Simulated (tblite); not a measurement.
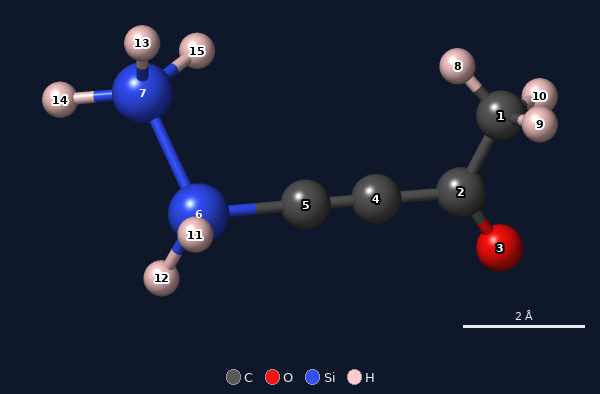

**Figure 1.** The starting structure (ball-and-stick view, seen at a tilt; atoms are numbered from 1 in the order of the input).

# Run report: C4H8OSi2, geometry relaxation (part 1 of 4)

The run: geometry relaxation of C4H8OSi2, SMILES CC(=O)C#C[SiH2][SiH3]. Method and program: GFN2-xTB geometry optimisation, gas phase (tblite 0.8.0).

It belongs to a series of runs on one base structure; here: terminal P group replaced by H.

Log:
```
step      E/eV     max force
  0    -545.93170    3.525
  1    -546.02701    3.638
  2    -546.10534    0.491
  3    -546.11879    0.295
  4    -546.13193    1.265
  5    -546.14444    0.816
  6    -546.15549    0.595
  7    -546.18079    0.167
  8    -546.18658    0.149
  9    -546.18994    0.137
 10    -546.19198    0.097
 11    -546.19382    0.133
 12    -546.19517    0.099
 13    -546.19600    0.068
 14    -546.19650    0.059
 15    -546.19702    0.066
 16    -546.19766    0.081
 17    -546.19834    0.094
 18    -546.19890    0.072
 19    -546.19929    0.052
 20    -546.19958    0.051
 21    -546.19985    0.054
 22    -546.20015    0.070
 23    -546.20053    0.068
 24    -546.20099    0.068
 25    -546.20146    0.060
 26    -546.20188    0.076
 27    -546.20228    0.082
 28    -546.20267    0.068
 29    -546.20299    0.055
 30    -546.20318    0.040
 31    -546.20331    0.036
 32    -546.20344    0.036
 33    -546.20360    0.049
 34    -546.20376    0.040
 35    -546.20388    0.034
 36    -546.20400    0.034
 37    -546.20415    0.043
 38    -546.20434    0.039
 39    -546.20452    0.038
 40    -546.20469    0.043
 41    -546.20491    0.044
 42    -546.20528    0.072
 43    -546.20585    0.082
 44    -546.20653    0.083
 45    -546.20711    0.068
 46    -546.20759    0.063
 47    -546.20824    0.109
 48    -546.20930    0.148
 49    -546.21064    0.164
 50    -546.21192    0.143
 51    -546.21396    0.076
 52    -546.21477    0.108
 53    -546.21608    0.124
 54    -546.21782    0.093
 55    -546.21931    0.074
 56    -546.21938    0.207
 57    -546.22091    0.093
 58    -546.22152    0.069
 59    -546.22317    0.091
 60    -546.22386    0.086
 61    -546.22507    0.058
 62    -546.22541    0.046
 63    -546.22561    0.059
 64    -546.22589    0.045
 65    -546.22638    0.035
 66    -546.22653    0.045
 67    -546.22675    0.054
 68    -546.22695    0.039
 69    -546.22719    0.034
 70    -546.22736    0.047
 71    -546.22753    0.058
 72    -546.22765    0.032
 73    -546.22775    0.019
 74    -546.22780    0.017
 75    -546.22783    0.018
 76    -546.22786    0.020
 77    -546.22790    0.013
 78    -546.22795    0.019
 79    -546.22798    0.020
 80    -546.22801    0.020
 81    -546.22803    0.012
 82    -546.22804    0.010
 83    -546.22806    0.013
 84    -546.22810    0.024
 85    -546.22814    0.027
 86    -546.22820    0.023
 87    -546.22824    0.013
 88    -546.22826    0.013
 89    -546.22828    0.012
 90    -546.22830    0.021
 91    -546.22836    0.029
 92    -546.22845    0.032
 93    -546.22856    0.024
 94    -546.22864    0.022
 95    -546.22868    0.018
 96    -546.22873    0.022
 97    -546.22882    0.029
 98    -546.22897    0.039
 99    -546.22915    0.041
100    -546.22927    0.025
101    -546.22931    0.011
102    -546.22933    0.011
103    -546.22935    0.013
104    -546.22938    0.018
105    -546.22943    0.020
106    -546.22947    0.019
107    -546.22949    0.010
108    -546.22951    0.019
109    -546.22954    0.023
110    -546.22957    0.041
111    -546.22960    0.015
112    -546.22964    0.023
113    -546.22966    0.014
114    -546.22968    0.013
115    -546.22971    0.021
116    -546.22978    0.031
117    -546.22994    0.050
118    -546.22995    0.106
119    -546.23054    0.105
120    -546.23106    0.060
121    -546.23099    0.176
122    -546.23164    0.078
123    -546.23179    0.148
124    -546.23202    0.042
125    -546.23215    0.022
126    -546.23227    0.029
127    -546.23239    0.030
128    -546.23246    0.026
129    -546.23254    0.020
130    -546.23259    0.020
131    -546.23263    0.017
132    -546.23268    0.020
133    -546.23272    0.018
134    -546.23275    0.014
135    -546.23279    0.018
136    -546.23284    0.020
137    -546.23292    0.028
138    -546.23303    0.038
139    -546.23317    0.038
140    -546.23327    0.028
141    -546.23322    0.060
142    -546.23335    0.028
143    -546.23337    0.017
144    -546.23341    0.013
145    -546.23343    0.018
146    -546.23347    0.026
147    -546.23354    0.028
148    -546.23363    0.024
149    -546.23376    0.025
150    -546.23388    0.025
151    -546.23397    0.020
152    -546.23403    0.025
153    -546.23410    0.029
154    -546.23418    0.033
155    -546.23427    0.036
156    -546.23440    0.037
157    -546.23458    0.040
158    -546.23483    0.040
159    -546.23511    0.038
160    -546.23532    0.043
161    -546.23509    0.089
162    -546.23551    0.044
163    -546.23556    0.020
164    -546.23566    0.051
165    -546.23572    0.030
166    -546.23580    0.024
167    -546.23586    0.057
168    -546.23597    0.040
169    -546.23610    0.037
170    -546.23623    0.029
171    -546.23634    0.043
172    -546.23635    0.049
173    -546.23647    0.038
174    -546.23652    0.020
175    -546.23661    0.042
176    -546.23670    0.037
177    -546.23681    0.029
178    -546.23690    0.048
179    -546.23696    0.025
180    -546.23699    0.062
181    -546.23708    0.016
182    -546.23711    0.010
183    -546.23713    0.007
```

Trajectory as extended XYZ (Å, eV, eV/Å), 53 of the 184 frames kept, from step=0 to step=183:
```
15
Properties=species:S:1:pos:R:3:forces:R:3 step=0 energy=-545.93170
C     2.9331    0.8224    0.3439    0.0040   0.8080   0.4000
C     2.4595   -0.1625   -0.6810    1.6230  -1.6890  -2.0280
O     3.2457   -0.6674   -1.5317   -2.3050   1.3780   2.2830
C     1.0604   -0.5193   -0.6103    0.6500   0.1580  -0.0430
C    -0.1067   -0.8289   -0.5174    0.6490  -0.0420  -0.1220
Si   -1.8685   -1.3041   -0.4052   -0.2780  -0.9150  -0.0500
Si   -3.0120    0.5679    0.0473   -0.4590   1.0050   0.4960
H     2.1003    1.3931    0.8138    0.4800  -0.5260  -0.3320
H     3.5242    0.3394    1.1535   -0.3750   0.2120  -0.6810
H     3.5806    1.5388   -0.1949   -0.1130  -0.3240   0.4280
H    -1.9731   -2.2543    0.7071    0.1190  -0.1550  -0.0560
H    -2.2937   -1.9420   -1.6544    0.1530  -0.1200  -0.0180
H    -3.1994    0.7369    1.5193   -0.0930  -0.0090  -0.4890
H    -4.3128    0.6077   -0.6525    0.2230   0.1200   0.2050
H    -2.1421    1.6803   -0.3709   -0.2770   0.0990   0.0050
15
Properties=species:S:1:pos:R:3:forces:R:3 step=4 energy=-546.13193
C     2.9305    0.8375    0.3383   -0.0110   0.1190  -0.0010
C     2.4748   -0.1749   -0.6759   -0.3060  -0.0330  -0.1270
O     3.2098   -0.6519   -1.5049    0.1770  -0.1230  -0.1350
C     1.0770   -0.5179   -0.6069    0.9880   0.2600   0.1020
C    -0.0763   -0.8433   -0.5270   -1.1620  -0.4990   0.0280
Si   -1.8743   -1.3290   -0.4030    0.1400   0.1430   0.0120
Si   -3.0233    0.6097    0.0659    0.2000  -0.2060  -0.1900
H     2.1099    1.3693    0.8003   -0.1960   0.0410   0.0210
H     3.5047    0.3475    1.1148    0.1110  -0.1650   0.1080
H     3.5864    1.5337   -0.1698    0.1610   0.1640  -0.0110
H    -1.9617   -2.2786    0.7088    0.0960  -0.1490  -0.0520
H    -2.2809   -1.9592   -1.6632    0.1270  -0.0920   0.0340
H    -3.2138    0.7419    1.4990   -0.1630   0.1060   0.1950
H    -4.3030    0.6229   -0.6367   -0.0670   0.1450   0.0570
H    -2.1642    1.7003   -0.3727   -0.0950   0.2880  -0.0420
15
Properties=species:S:1:pos:R:3:forces:R:3 step=7 energy=-546.18079
C     2.9299    0.8506    0.3308    0.0130  -0.0730   0.0190
C     2.4684   -0.1736   -0.6829    0.1070   0.0660  -0.0660
O     3.2094   -0.6592   -1.5067   -0.0880  -0.0060   0.0180
C     1.0778   -0.5234   -0.5844    0.0550  -0.0590   0.0030
C    -0.0778   -0.8807   -0.5372    0.0310  -0.0660   0.0140
Si   -1.8706   -1.3323   -0.3988   -0.0330  -0.1640   0.0070
Si   -3.0062    0.6126    0.0595   -0.0250   0.0900   0.1030
H     2.0905    1.3623    0.7953    0.0620   0.0380  -0.0440
H     3.5033    0.3340    1.1016   -0.0510  -0.0130   0.0060
H     3.6084    1.5518   -0.1548   -0.1010   0.0130   0.0370
H    -1.9419   -2.3119    0.7011    0.0530   0.0080  -0.1310
H    -2.2560   -1.9818   -1.6631    0.0870  -0.0120   0.1060
H    -3.2431    0.7585    1.5046   -0.0230   0.0380  -0.1290
H    -4.3046    0.6515   -0.6192    0.0270   0.0660   0.0370
H    -2.1920    1.7497   -0.3788   -0.1140   0.0730   0.0200
15
Properties=species:S:1:pos:R:3:forces:R:3 step=11 energy=-546.19382
C     2.9300    0.8516    0.3271   -0.0170  -0.0170   0.0040
C     2.4700   -0.1681   -0.6881   -0.0320  -0.0720   0.0220
O     3.2017   -0.6643   -1.5117    0.0260   0.0300  -0.0690
C     1.0829   -0.5351   -0.5722    0.0050  -0.0240  -0.0370
C    -0.0681   -0.9106   -0.5404    0.0290   0.0130   0.0500
Si   -1.8681   -1.3442   -0.3947    0.0460   0.1240   0.0090
Si   -2.9986    0.6249    0.0636    0.0030  -0.0460  -0.0600
H     2.0889    1.3625    0.7864    0.0160   0.0320   0.0090
H     3.4945    0.3240    1.0949   -0.0220  -0.0080   0.0530
H     3.6072    1.5635   -0.1402   -0.0340  -0.0040  -0.0280
H    -1.9232   -2.3367    0.6837    0.0020  -0.0460   0.0130
H    -2.2309   -2.0006   -1.6539    0.0010  -0.0290  -0.0140
H    -3.2637    0.7747    1.4947    0.0140   0.0270   0.0410
H    -4.3012    0.6776   -0.6039   -0.0040   0.0040  -0.0200
H    -2.2257    1.7886   -0.3784   -0.0330   0.0150   0.0270
15
Properties=species:S:1:pos:R:3:forces:R:3 step=14 energy=-546.19650
C     2.9288    0.8463    0.3290   -0.0110   0.0090  -0.0040
C     2.4709   -0.1738   -0.6897    0.0310  -0.0130   0.0020
O     3.2020   -0.6607   -1.5201    0.0250   0.0450  -0.0170
C     1.0866   -0.5410   -0.5768    0.0100  -0.0190   0.0050
C    -0.0648   -0.9112   -0.5328    0.0040   0.0100   0.0250
Si   -1.8638   -1.3371   -0.3934   -0.0080  -0.0300   0.0040
Si   -2.9997    0.6229    0.0611   -0.0220   0.0240   0.0130
H     2.0935    1.3688    0.7858   -0.0440  -0.0310   0.0070
H     3.4898    0.3225    1.1034   -0.0190   0.0180  -0.0070
H     3.5976    1.5626   -0.1430    0.0390  -0.0400  -0.0180
H    -1.9211   -2.3403    0.6786    0.0010  -0.0030   0.0010
H    -2.2271   -2.0036   -1.6498    0.0120   0.0040   0.0010
H    -3.2619    0.7796    1.4941    0.0110   0.0070   0.0120
H    -4.3010    0.6802   -0.6058   -0.0230  -0.0100  -0.0280
H    -2.2344    1.7928   -0.3738   -0.0070   0.0300   0.0050
15
Properties=species:S:1:pos:R:3:forces:R:3 step=18 energy=-546.19890
C     2.9242    0.8441    0.3284    0.0090  -0.0190  -0.0020
C     2.4773   -0.1800   -0.6914   -0.0230   0.0560  -0.0390
O     3.2102   -0.6446   -1.5329    0.0110   0.0130   0.0140
C     1.0947   -0.5543   -0.5773    0.0200  -0.0400   0.0200
C    -0.0600   -0.9121   -0.5190   -0.0160   0.0030   0.0040
Si   -1.8616   -1.3362   -0.3899   -0.0110   0.0160   0.0140
Si   -3.0053    0.6286    0.0609    0.0040   0.0010  -0.0010
H     2.0849    1.3638    0.7841    0.0020  -0.0190  -0.0560
H     3.4798    0.3249    1.1085    0.0080  -0.0100   0.0160
H     3.6007    1.5514   -0.1479   -0.0080  -0.0050   0.0270
H    -1.9171   -2.3483    0.6748   -0.0090   0.0190   0.0080
H    -2.2177   -2.0073   -1.6469    0.0120   0.0240   0.0030
H    -3.2599    0.7875    1.4968   -0.0040  -0.0090  -0.0200
H    -4.3062    0.6818   -0.6134    0.0190  -0.0180   0.0100
H    -2.2483    1.8088   -0.3680   -0.0130  -0.0140   0.0010
15
Properties=species:S:1:pos:R:3:forces:R:3 step=21 energy=-546.19985
C     2.9235    0.8410    0.3284   -0.0010   0.0030  -0.0030
C     2.4779   -0.1773   -0.6962    0.0090  -0.0480   0.0240
O     3.2148   -0.6361   -1.5369   -0.0090   0.0120  -0.0300
C     1.0988   -0.5642   -0.5756   -0.0130  -0.0030  -0.0040
C    -0.0594   -0.9108   -0.5129    0.0180   0.0020  -0.0010
Si   -1.8621   -1.3340   -0.3870    0.0150   0.0270   0.0060
Si   -3.0072    0.6303    0.0608    0.0130  -0.0160  -0.0100
H     2.0814    1.3601    0.7769   -0.0120   0.0110  -0.0210
H     3.4767    0.3245    1.1126   -0.0150  -0.0210  -0.0090
H     3.6012    1.5464   -0.1470    0.0120   0.0260   0.0260
H    -1.9176   -2.3476    0.6748   -0.0140   0.0100   0.0240
H    -2.2132   -2.0045   -1.6452    0.0060   0.0220  -0.0050
H    -3.2590    0.7889    1.4957   -0.0170  -0.0070   0.0050
H    -4.3063    0.6791   -0.6158    0.0060  -0.0160   0.0090
H    -2.2541    1.8123   -0.3658    0.0010   0.0000  -0.0110
15
Properties=species:S:1:pos:R:3:forces:R:3 step=25 energy=-546.20146
C     2.9217    0.8359    0.3269   -0.0080   0.0040  -0.0020
C     2.4837   -0.1840   -0.6997    0.0320   0.0280  -0.0420
O     3.2194   -0.6177   -1.5547   -0.0220  -0.0330  -0.0200
C     1.1084   -0.5834   -0.5727    0.0430   0.0210   0.0050
C    -0.0546   -0.9101   -0.5016    0.0150  -0.0200   0.0020
Si   -1.8578   -1.3258   -0.3795    0.0150  -0.0520  -0.0040
Si   -3.0073    0.6313    0.0599   -0.0090   0.0260   0.0250
H     2.0705    1.3558    0.7565    0.0030   0.0080   0.0330
H     3.4642    0.3172    1.1172   -0.0420   0.0000   0.0100
H     3.6062    1.5442   -0.1356    0.0000  -0.0160   0.0030
H    -1.9228   -2.3419    0.6818   -0.0090   0.0290   0.0000
H    -2.2014   -1.9914   -1.6431    0.0020   0.0160   0.0050
H    -3.2641    0.7890    1.4942   -0.0150  -0.0040   0.0060
H    -4.3050    0.6686   -0.6171   -0.0180  -0.0120  -0.0050
H    -2.2655    1.8201   -0.3656    0.0110   0.0050  -0.0150
15
Properties=species:S:1:pos:R:3:forces:R:3 step=28 energy=-546.20267
C     2.9193    0.8335    0.3250    0.0020  -0.0040  -0.0110
C     2.4909   -0.1861   -0.7069   -0.0450   0.0440  -0.0270
O     3.2196   -0.6103   -1.5718    0.0200  -0.0070   0.0050
C     1.1189   -0.5935   -0.5699   -0.0140   0.0070  -0.0030
C    -0.0462   -0.9133   -0.4942    0.0280  -0.0230   0.0050
Si   -1.8514   -1.3247   -0.3746    0.0150   0.0620   0.0020
Si   -3.0076    0.6345    0.0618   -0.0010  -0.0140  -0.0160
H     2.0633    1.3544    0.7465    0.0230  -0.0140   0.0090
H     3.4482    0.3107    1.1214   -0.0280   0.0000   0.0210
H     3.6107    1.5422   -0.1257    0.0120  -0.0140  -0.0050
H    -1.9282   -2.3344    0.6882   -0.0030  -0.0110   0.0220
H    -2.1924   -1.9798   -1.6418   -0.0060  -0.0140  -0.0190
H    -3.2714    0.7885    1.4946   -0.0080   0.0070   0.0140
H    -4.3060    0.6594   -0.6177    0.0070  -0.0070   0.0050
H    -2.2722    1.8267   -0.3684   -0.0010  -0.0110   0.0000
15
Properties=species:S:1:pos:R:3:forces:R:3 step=32 energy=-546.20344
C     2.9184    0.8313    0.3227    0.0030   0.0030   0.0070
C     2.4922   -0.1830   -0.7148    0.0190  -0.0070   0.0100
O     3.2218   -0.6040   -1.5809   -0.0020   0.0190   0.0060
C     1.1243   -0.5976   -0.5707   -0.0020   0.0190  -0.0250
C    -0.0393   -0.9191   -0.4879   -0.0150  -0.0170   0.0010
Si   -1.8464   -1.3183   -0.3713   -0.0130  -0.0340   0.0000
Si   -3.0086    0.6350    0.0622   -0.0020   0.0050   0.0140
H     2.0617    1.3523    0.7412   -0.0020   0.0180  -0.0070
H     3.4336    0.3062    1.1267   -0.0040  -0.0150  -0.0080
H     3.6161    1.5379   -0.1205    0.0170  -0.0100   0.0040
H    -1.9323   -2.3285    0.6940    0.0030   0.0170  -0.0150
H    -2.1875   -1.9730   -1.6417    0.0060   0.0030   0.0210
H    -3.2763    0.7892    1.4956   -0.0010   0.0070  -0.0100
H    -4.3060    0.6516   -0.6182   -0.0030  -0.0030  -0.0020
H    -2.2762    1.8280   -0.3698   -0.0030  -0.0040   0.0020
15
Properties=species:S:1:pos:R:3:forces:R:3 step=35 energy=-546.20388
C     2.9184    0.8305    0.3221   -0.0060  -0.0040   0.0130
C     2.4934   -0.1815   -0.7179   -0.0020   0.0170  -0.0080
O     3.2244   -0.5961   -1.5856    0.0000  -0.0030  -0.0070
C     1.1249   -0.5968   -0.5762    0.0100   0.0010  -0.0050
C    -0.0356   -0.9271   -0.4836   -0.0010   0.0160  -0.0130
Si   -1.8448   -1.3163   -0.3689    0.0020  -0.0160   0.0030
Si   -3.0095    0.6350    0.0636   -0.0040   0.0040   0.0010
H     2.0612    1.3540    0.7362    0.0000   0.0320  -0.0110
H     3.4227    0.2999    1.1291    0.0120  -0.0110   0.0010
H     3.6239    1.5331   -0.1163    0.0020  -0.0210   0.0180
H    -1.9342   -2.3234    0.6961   -0.0030  -0.0130   0.0120
H    -2.1832   -1.9698   -1.6387   -0.0060  -0.0120  -0.0050
H    -3.2802    0.7918    1.4952   -0.0010   0.0060   0.0070
H    -4.3059    0.6464   -0.6181   -0.0080  -0.0020  -0.0050
H    -2.2800    1.8282   -0.3702    0.0040   0.0060  -0.0010
```

Cost: the GFN2-xTB geometry optimisation behind this (15 atoms in its input) took 2 s of wall time on one thread of Arm Neoverse N1, with a peak memory of 0.18 GiB. The host was shared with other jobs, which can slow a run.
